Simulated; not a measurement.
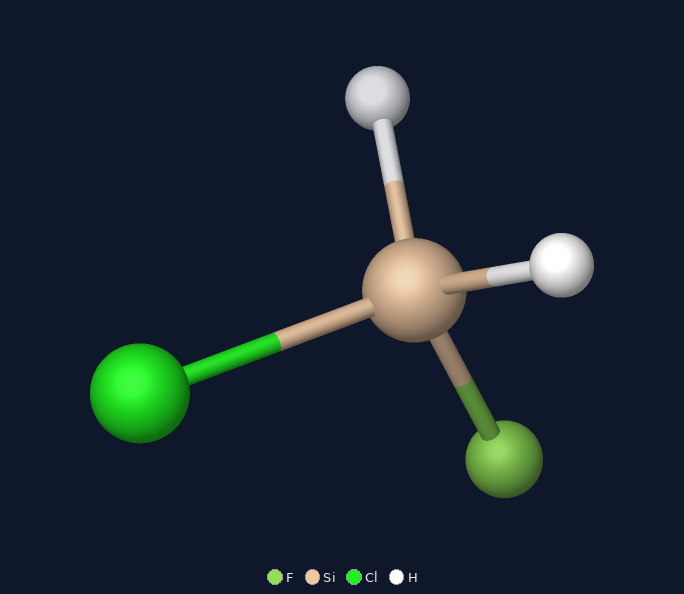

Ball-and-stick drawing of a structure.

Computed geometry: PBE0-D4/def2-TZVP optimisation.

Identify the structure.

The molecule is ClFH2Si. SMILES: `F[SiH2]Cl`. Among its groups: Si–H bond. This geometry has Cs symmetry. Coordination: 1 Si tetrahedral.

More results for the same structure follow; atom numbers are the same in all pictures, views and colours differ.

## Geometry

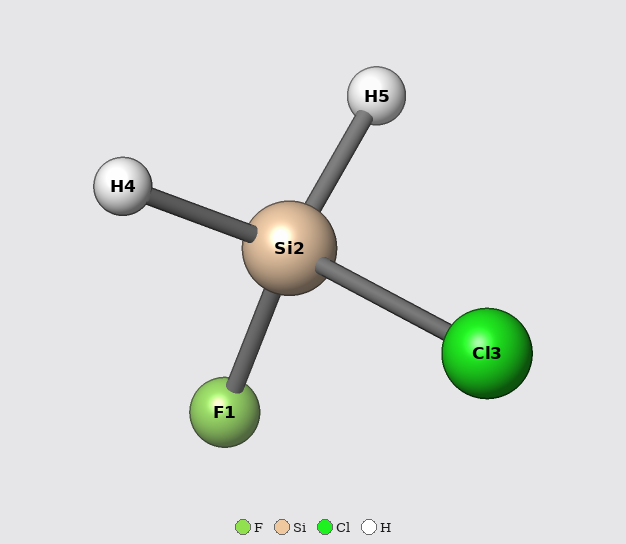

Atoms carry their numbers in the input.

Which atoms are bonded, and how long are the bonds?

```csv
bond,length (Å),order
F1–Si2,1.589,single
Si2–Cl3,2.036,single
Si2–H4,1.475,single
Si2–H5,1.475,single
```

## Vibrations

Harmonic vibrations computed with RKS PBE0-D4/def2-TZVP at a stationary point of the same level.

List the wavenumbers.

Answer. 9 modes: 248, 566, 640, 728, 884, 924, 966, 2273, 2286 cm⁻¹.

## Levels of theory compared

Program: an electronic-structure code.

Compare HOMO energy (eV), vertical IP (eV) at these levels: B3LYP-D4/def2-TZVPP; PBE-D4/def2-TZVPP; PBE0-D4/def2-TZVPP; r2SCAN-D4/def2-TZVPP; ωB97M-V/def2-TZVPP; ωB97X-V/def2-TZVPP.

```
               level  HOMO energy (eV)  vertical IP (eV)
 B3LYP-D4/def2-TZVPP             −9.03             11.70
   PBE-D4/def2-TZVPP             −7.87             11.29
  PBE0-D4/def2-TZVPP             −9.27             11.71
r2SCAN-D4/def2-TZVPP             −8.24             11.52
  ωB97M-V/def2-TZVPP            −11.51             11.90
  ωB97X-V/def2-TZVPP            −11.70             11.98
```

## Dipole moment

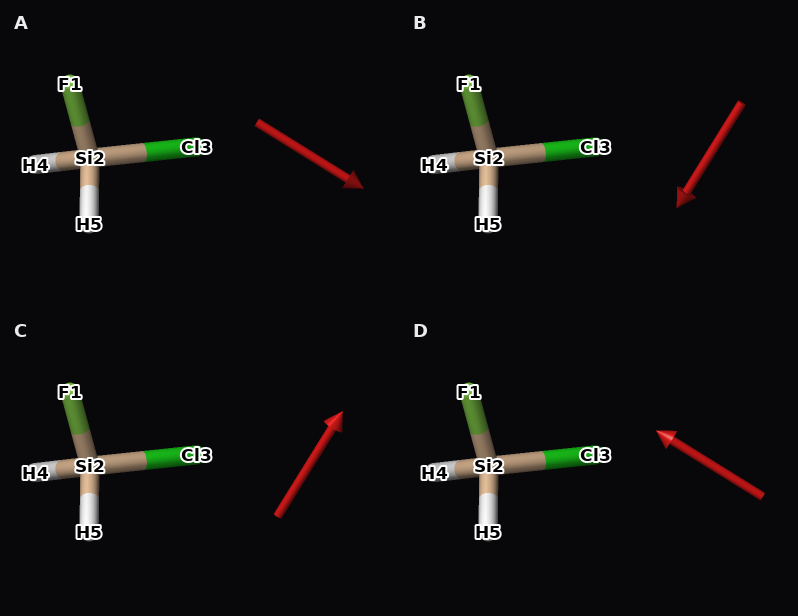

The same molecule four times, each with an arrow. Properties computed with RKS ωB97M-V/def2-TZVPP.

Which arrow points along the dipole moment, from the negative to the positive end?

Answer. B. The dipole moment is 1.29 D; it points from the side of F1, Cl3 to the side of H4, H5 (the outermost atoms at the two ends).

## Charges

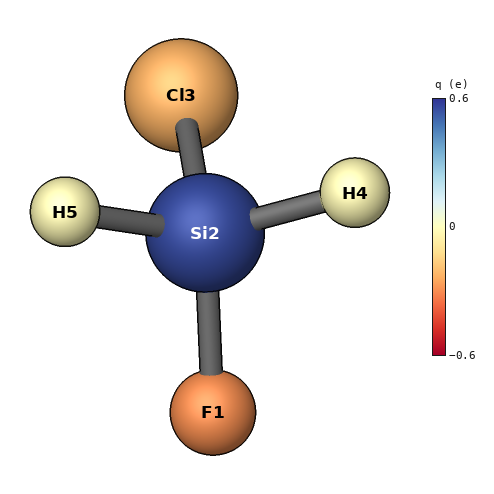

Atoms are coloured by their Mulliken charges. Method: RKS PBE0-D4/def2-TZVP.

Give the Mulliken charges atom by atom.

```json
{"atom": "F1", "value (e)": "−0.29"}
{"atom": "Si2", "value (e)": "0.55"}
{"atom": "Cl3", "value (e)": "−0.22"}
{"atom": "H4", "value (e)": "−0.02"}
{"atom": "H5", "value (e)": "−0.02"}
```

Mulliken values depend strongly on the basis set and can even reverse the polarity of a bond.

Time and hardware: 14 timed runs behind this (inputs of 5 atoms) took 1.9 to 25 s of wall time each (median 5.1 s), on 2 threads of AMD EPYC 7R13. For example: PBE-D4/def2-TZVPP single point, 1.9 s; r2SCAN-D4/def2-TZVPP single point, 3 s; PBE0-D4/def2-TZVPP, 3.9 s; PBE-D4/def2-TZVPP, 9 s; wB97X-V/def2-TZVPP, 21 s; r2SCAN-D4/def2-TZVPP, 25 s. Launch command: `dft run in.yaml --threads 2 --pin off --events-out ev --progress --plain --max-ram 32768MiB --backend cpu`. This isn't a like-for-like benchmark. The hosts were shared, and the program was a development build.
